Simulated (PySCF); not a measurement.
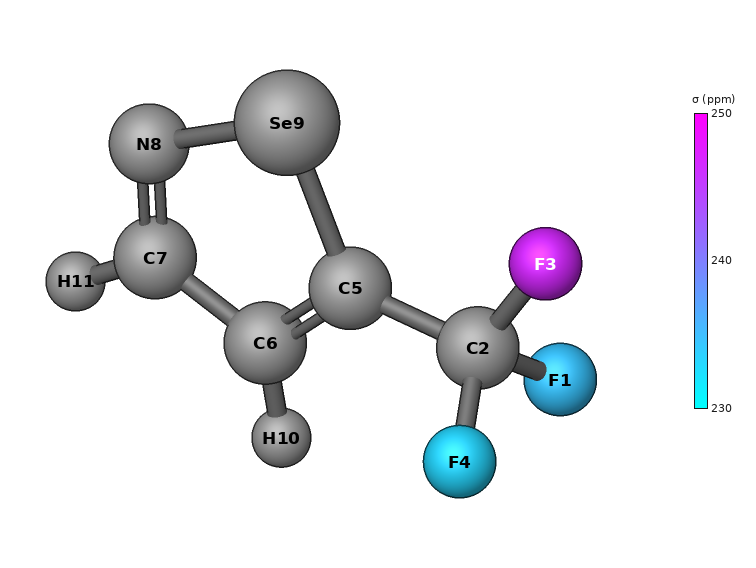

Atoms are coloured by their isotropic NMR shieldings (F only, the others grey). Geometry: an image of a reaction path computed with GFN2-xTB, not a minimum. Level of theory: GIAO PBE0/pcSseg-1 NMR shielding, non-relativistic, gas phase (PySCF 2.14.0).

List the isotropic NMR shieldings of the F atoms.

```json
{"atom": "F1", "σ (ppm)": "234.6"}
{"atom": "F3", "σ (ppm)": "246.7"}
{"atom": "F4", "σ (ppm)": "233.2"}
```

Run time: the PBE0/pcSseg-1 NMR shielding run behind this (11 atoms in its input) needed 24 s of wall time on one thread of Arm Neoverse V2, with a peak memory of 0.92 GiB. The host was shared with other jobs.
